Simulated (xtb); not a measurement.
**A workflow on triplet CH6O2SSi**

Wanted: a structure relaxation (triplet CH6O2SSi, GFN1-xTB), then the harmonic vibrations (triplet CH6O2SSi, GFN1-xTB) of CH6O2SSi. 

The results are computed with xtb 6.7.1.

8 further runs of the same task are left out: 1 that didn't finish, 7 set aside as unsound or not needed.

## 1. Starting point

The species is CH6O2SSi (11 atoms), meant as a triplet with charge 0. SMILES of the parent species: `CS[SiH](O)O`. Geometry: a rough force-field guess. This is one conformer, not always the lowest. That shape belongs to the parent species and isn't relaxed for this state. The run starts from this shape.

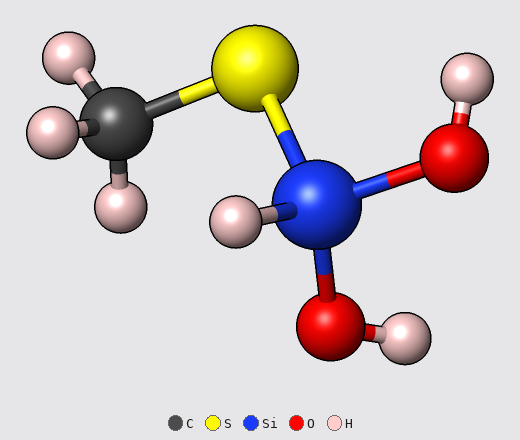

Viewed from a chosen angle; carbon dark grey, sulfur yellow, silicon blue, oxygen red, hydrogen pink.

## 2. A geometry optimisation at GFN1-xTB (run 1)

coord reads:

```
$coord
     -2.093060655636      2.718560002887     -1.205267322286  c
      0.457124749547      0.882691072813     -2.207767031400  s
      1.344729110284     -1.128733414239      1.106434645968  si
      3.902662392577     -2.991814400508      0.341662483332  o
     -1.047475190880     -2.890147135003      1.872718589504  o
     -2.817203706592      3.980708081524     -2.828164118115  h
     -3.712933889665      1.622329877991     -0.608302839517  h
     -1.571874190464      4.106752814037      0.297631864629  h
      2.129910315066      0.636270786161      3.271871812177  h
      4.627183388759     -2.520516705026     -1.150465264672  h
     -1.095663207058     -4.524004342354      1.148575538548  h
$end
```

Run with:

```console
xtb coord --gfn 1 --wbo --pop --chrg 0 --uhf 2 --opt tight > coord.out
```

The program printed:

```text
* xtb version 6.7.1
   ID    Z sym.   atoms
    1    6 c      1
    2   16 s      2
    3   14 si     3
    4    8 o      4, 5
    5    1 h      6-11

           -------------------------------------------------
          |                Calculation Setup                |
           -------------------------------------------------

          program call               : xtb coord --gfn 1 --wbo --pop --chrg 0 --uhf 2 --opt tight
          coordinate file            : coord
          omp threads                :                     1

           -------------------------------------------------
          |                 G F N 1 - x T B                 |
           -------------------------------------------------

      * Hamiltonian:
        H0-scaling (s, p, d)           1.850000    2.250000    2.000000
        zeta-weighting                 0.000000
      * Dispersion:
        s8                             2.400000
        a1                             0.630000
        a2                             5.000000
        s9                             0.000000
      * Repulsion:
        kExp                           1.500000
        rExp                           1.000000
      * Coulomb:
        alpha                          2.000000
        third order                    atomic
        anisotropic                    false
      * Halogen bond correction:
        rad-scale                      1.300000
        damping                        0.440000

          ...................................................
          :                      SETUP                      :
          :.................................................:
          :  # basis functions                  44          :
          :  # atomic orbitals                  42          :
          :  # shells                           24          :
          :  # electrons                        32          :
          :  # halogen bonds                     0          :
          :  max. iterations                   250          :
          :  Hamiltonian                  GFN1-xTB          :
          :  restarted?                      false          :
          :  GBSA solvation                  false          :
          :  PC potential                    false          :
          :  electronic temp.          300.0000000     K    :
          :  accuracy                    1.0000000          :
          :  -> integral cutoff          0.2500000E+02      :
          :  -> integral neglect         0.1000000E-07      :
          :  -> SCF convergence          0.1000000E-05 Eh   :
          :  -> wf. convergence          0.2000000E-04 e    :
          :  Broyden damping             0.4000000          :
          :  net charge                          0          :
          :  unpaired electrons                  2          :
          ...................................................

 iter      E             dE          RMSdq      gap      omega  full diag
   1    -20.3452206 -0.203452E+02  0.700E+00    1.54       0.0  T
   2    -20.3574015 -0.121808E-01  0.411E+00    1.87       1.0  T
   3    -20.2193190  0.138082E+00  0.311E+00    1.37       1.0  T
[... 8 lines of this table left out ...]
  12    -20.3955271 -0.268432E-09  0.101E-05    1.69    2984.2  T

   *** convergence criteria satisfied after 12 iterations ***

         #    Occupation            Energy/Eh            Energy/eV
      -------------------------------------------------------------
         1        2.0000           -0.8716027             -23.7175
       ...           ...                  ...                  ...
        11        2.0000           -0.5120613             -13.9339
        12        2.0000           -0.5072445             -13.8028
        13        2.0000           -0.4955646             -13.4850
[... 8 lines of this table left out ...]
        22                         -0.0737178              -2.0060
       ...                                ...                  ...
        42                          1.2417135              33.7887
      -------------------------------------------------------------
                  HL-Gap            0.0622595 Eh            1.6942 eV
             Fermi-level           -0.2919093 Eh           -7.9433 eV

 transition dipole moment (au) for excitation:          16          17
     X       Y       Z
   0.1395   0.1292   0.0957  total (au/Debye):    0.213   0.541
 dE (eV)             :    6.078
 oscillator strength :  0.95398E-02

 SCC (total)                   0 d,  0 h,  0 min,  0.013 sec
 SCC setup                      ...        0 min,  0.000 sec (  0.647%)
 Dispersion                     ...        0 min,  0.000 sec (  0.295%)
 classical contributions        ...        0 min,  0.000 sec (  0.071%)
 integral evaluation            ...        0 min,  0.002 sec ( 16.572%)
 iterations                     ...        0 min,  0.004 sec ( 29.450%)
 molecular gradient             ...        0 min,  0.004 sec ( 29.764%)
 printout                       ...        0 min,  0.003 sec ( 23.083%)

[... 3 lines left out ...]
         :: total energy             -20.252652571294 Eh    ::
[... 32 lines left out ...]
          :   grad. convergence          0.8000000E-03 Eh/α :
[... 43 lines left out ...]
 * total energy  :   -20.2752284 Eh     change       -0.2257583E-01 Eh
[... 33 lines left out ...]
 * total energy  :   -20.3111958 Eh     change       -0.1630709E-01 Eh
[... 33 lines left out ...]
 * total energy  :   -20.3322008 Eh     change       -0.7732101E-02 Eh
[... 33 lines left out ...]
 * total energy  :   -20.3389571 Eh     change       -0.2663330E-02 Eh
[... 33 lines left out ...]
 * total energy  :   -20.3419374 Eh     change       -0.1285393E-02 Eh
[... 33 lines left out ...]
 * total energy  :   -20.3427883 Eh     change       -0.1567897E-03 Eh
[... 37 lines left out ...]
 * total energy  :   -20.3429702 Eh     change       -0.2175063E-04 Eh
[... 36 lines left out ...]
 * total energy  :   -20.3432495 Eh     change       -0.6742091E-04 Eh
[... 35 lines left out ...]
 * total energy  :   -20.3439828 Eh     change       -0.5428617E-03 Eh
[... 33 lines left out ...]
 * total energy  :   -20.3449375 Eh     change       -0.2922312E-03 Eh
[... 46 lines left out ...]
 * total energy  :   -20.3454922 Eh     change       -0.3804966E-03 Eh
[... 35 lines left out ...]
 * total energy  :   -20.3458836 Eh     change       -0.1536797E-03 Eh
[... 35 lines left out ...]
 * total energy  :   -20.3463538 Eh     change       -0.2113198E-03 Eh
[... 35 lines left out ...]
 * total energy  :   -20.3468186 Eh     change       -0.1514950E-03 Eh
[... 37 lines left out ...]
 * total energy  :   -20.3470059 Eh     change       -0.2282509E-04 Eh
[... 36 lines left out ...]
 * total energy  :   -20.3472179 Eh     change       -0.7221925E-04 Eh
[... 37 lines left out ...]
 * total energy  :   -20.3474120 Eh     change       -0.1238553E-03 Eh
[... 37 lines left out ...]
 * total energy  :   -20.3476431 Eh     change       -0.1422399E-03 Eh
[... 36 lines left out ...]
 * total energy  :   -20.3479962 Eh     change       -0.1913442E-03 Eh
[... 37 lines left out ...]
 * total energy  :   -20.3480508 Eh     change        0.1174998E-04 Eh
[... 37 lines left out ...]
 * total energy  :   -20.3481599 Eh     change       -0.1160931E-04 Eh
[... 46 lines left out ...]
 * total energy  :   -20.3481902 Eh     change       -0.1455937E-04 Eh
[... 35 lines left out ...]
 * total energy  :   -20.3482088 Eh     change       -0.7405547E-05 Eh
[... 35 lines left out ...]
 * total energy  :   -20.3482270 Eh     change       -0.8041259E-05 Eh
[... 34 lines left out ...]
 * total energy  :   -20.3482341 Eh     change       -0.2554064E-05 Eh
[... 32 lines left out ...]
 * total energy  :   -20.3482367 Eh     change       -0.1306237E-05 Eh
[... 33 lines left out ...]
 * total energy  :   -20.3482397 Eh     change       -0.1487429E-05 Eh
[... 21 lines left out ...]
   *** GEOMETRY OPTIMIZATION CONVERGED AFTER 55 ITERATIONS ***
[... 18 lines left out ...]
 final structure:
[... 52 lines left out ...]
          :  -> SCF convergence          0.1000000E-05 Eh   :
[... 11 lines left out ...]
   *** convergence criteria satisfied after 3 iterations ***
[... 16 lines left out ...]
 transition dipole moment (au) for excitation:          16          17
     X       Y       Z
  -0.0437  -0.0025   0.0073  total (au/Debye):    0.044   0.113
 dE (eV)             :    2.808
 oscillator strength :  0.19187E-03

 SCC (total)                   0 d,  0 h,  0 min,  0.009 sec
 SCC setup                      ...        0 min,  0.000 sec (  0.651%)
 Dispersion                     ...        0 min,  0.000 sec (  0.249%)
 classical contributions        ...        0 min,  0.000 sec (  0.094%)
 integral evaluation            ...        0 min,  0.002 sec ( 21.184%)
 iterations                     ...        0 min,  0.001 sec (  9.492%)
 molecular gradient             ...        0 min,  0.004 sec ( 37.495%)
 printout                       ...        0 min,  0.003 sec ( 30.682%)

         :::::::::::::::::::::::::::::::::::::::::::::::::::::
         ::                     SUMMARY                     ::
         :::::::::::::::::::::::::::::::::::::::::::::::::::::
         :: total energy             -20.348240336633 Eh    ::
         :: gradient norm              0.000094210911 Eh/a0 ::
         :: HOMO-LUMO gap              4.823772830715 eV    ::
         ::.................................................::
         :: SCC energy               -20.503132696114 Eh    ::
         :: -> electrostatic           0.071713381031 Eh    ::
         :: repulsion energy           0.158281005976 Eh    ::
         :: dispersion energy         -0.003388646496 Eh    ::
         :: halogen bond corr.         0.000000000000 Eh    ::
         :: add. restraining           0.000000000000 Eh    ::
         :: total charge               0.000000000000 e     ::
         :::::::::::::::::::::::::::::::::::::::::::::::::::::

           -------------------------------------------------
          |                Property Printout                |
           -------------------------------------------------

    * Orbital Energies and Occupations

         #    Occupation            Energy/Eh            Energy/eV
      -------------------------------------------------------------
         1        2.0000           -0.8421667             -22.9165
       ...           ...                  ...                  ...
         5        2.0000           -0.6096273             -16.5888
         6        2.0000           -0.5840025             -15.8915
         7        2.0000           -0.5528950             -15.0450
[... 20 lines of this table left out ...]
        28                         -0.0162963              -0.4434
       ...                                ...                  ...
        42                          1.5442556              42.0213
      -------------------------------------------------------------
                  HL-Gap            0.1772704 Eh            4.8238 eV
             Fermi-level           -0.3125032 Eh           -8.5036 eV

  Mulliken/CM5 charges         n(s)   n(p)   n(d)
     1     -0.16181 -0.30651   1.056  3.106  0.000
     2     -0.06046 -0.04327   1.936  4.089  0.036
     3      0.48112  0.35863   0.947  1.407  1.164
[... 7 lines of this table left out ...]
    11      0.35898  0.53841   0.641  0.000  0.000

Wiberg/Mayer (AO) data.
largest (>0.10) Wiberg bond orders for each atom

 ---------------------------------------------------------------------------
     #   Z sym  total        # sym  WBO       # sym  WBO       # sym  WBO
 ---------------------------------------------------------------------------
     1   6      3.423 --     8      0.995     6      0.995     7      0.986
                             2      0.326
     2  16      1.595 --     3      1.155     1      0.326
     3  14      4.985 --     5      1.388     4      1.388     2      1.155
                             9      0.928
     4   8      2.286 --     3      1.388    10      0.844
     5   8      2.287 --     3      1.388    11      0.844
     6   1      1.009 --     1      0.995
[... 4 lines of this table left out ...]
    11   1      0.872 --     5      0.844
 ---------------------------------------------------------------------------

Topologies differ in total number of bonds
Writing topology from bond orders to xtbtopo.mol

 dipole moment from electron density (au)
     X       Y       Z
   0.4009  -1.0905  -0.2667  total (Debye):    3.030

           -------------------------------------------------
          |                Geometry Summary                 |
           -------------------------------------------------

      molecular mass/u    :      110.2074764
   center of mass at/Å    :        0.3079284      -0.3860238       0.2223022
  moments of inertia/u·Å² :        0.8211820E+02   0.3537652E+03   0.4094363E+03
rotational constants/cm⁻¹ :        0.2052850E+00   0.4765204E-01   0.4117278E-01

 * 9 selected distances

     #   Z          #   Z                                           value/Å
     2  16          3  14                                         2.1243368 (max)
     3  14          4   8                                         1.6084332
     3  14          5   8                                         1.6084392
     1   6          6   1                                         1.0773966
     1   6          7   1                                         1.0780480
     1   6          8   1                                         1.0773960
     3  14          9   1                                         1.4406858
     4   8         10   1                                         0.9454053
     5   8         11   1                                         0.9454051 (min)

 * 5 distinct bonds (by element types)

   Z      Z             #   av. dist./Å        max./Å        min./Å
   1 H    6 C           3     1.0776136     1.0780480     1.0773960
   1 H    8 O           2     0.9454052     0.9454053     0.9454051
   1 H   14 Si          1     1.4406858     1.4406858     1.4406858
   8 O   14 Si          2     1.6084362     1.6084392     1.6084332
  14 Si  16 S           1     2.1243368     2.1243368     2.1243368

optimized geometry written to: xtbopt.coord

           -------------------------------------------------
          | TOTAL ENERGY              -20.348240336633 Eh   |
          | GRADIENT NORM               0.000094210911 Eh/α |
          | HOMO-LUMO GAP               4.823772830715 eV   |
           -------------------------------------------------

------------------------------------------------------------------------
------------------------------------------------------------------------
 total:
 * wall-time:     0 d,  0 h,  0 min,  0.459 sec
 *  cpu-time:     0 d,  0 h,  0 min,  0.459 sec
 * ratio c/w:     1.000 speedup
 SCF:
 * wall-time:     0 d,  0 h,  0 min,  0.013 sec
 *  cpu-time:     0 d,  0 h,  0 min,  0.013 sec
 * ratio c/w:     1.000 speedup
 ANC optimizer:
 * wall-time:     0 d,  0 h,  0 min,  0.439 sec
 *  cpu-time:     0 d,  0 h,  0 min,  0.439 sec
 * ratio c/w:     1.000 speedup
```

Standard error:

```text
normal termination of xtb
```

Wall time 0.47 s (1 thread of Arm Neoverse V1, shared host).

Step by step:

```csv
step,energy from the first frame kept (eV)
0,0.0000
3,-1.5930
6,-2.2760
9,-2.4296
12,-2.4571
15,-2.4653
18,-2.5032
21,-2.5263
24,-2.5440
27,-2.5624
30,-2.5713
33,-2.5785
36,-2.5892
39,-2.5959
42,-2.5993
45,-2.6002
48,-2.6008
51,-2.6010
54,-2.6011
```

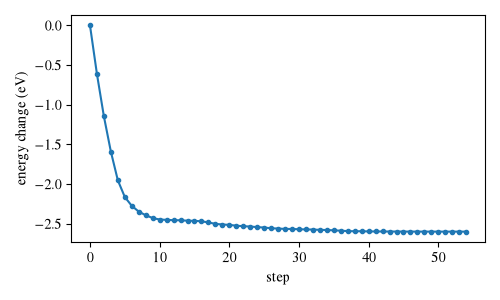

Energy along the run.

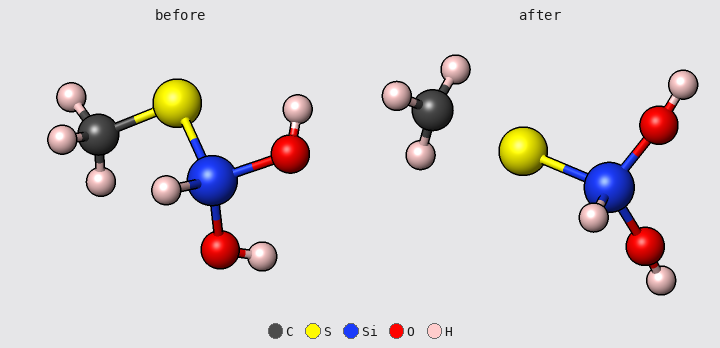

Before and after, at one scale.

After the run. Bond lengths: S2–Si3 2.124 Å, Si3–O4 1.608 Å, Si3–O5 1.608 Å, C1–H6 1.077 Å, C1–H7 1.078 Å, C1–H8 1.077 Å, Si3–H9 1.441 Å, O4–H10 0.945 Å, O5–H11 0.945 Å. Some angles: S2–Si3–O4 109.6°, S2–Si3–O5 109.7°, O4–Si3–O5 113.2°, S2–Si3–H9 114.0°, O4–Si3–H9 105.1°, O5–Si3–H9 105.1°, Si3–O4–H10 171.7°, Si3–O5–H11 171.9°, H6–C1–H7 116.1°, H6–C1–H8 116.5°. A long bond or contact: C1–S2 2.343 Å.

[end of part 1 of 2]
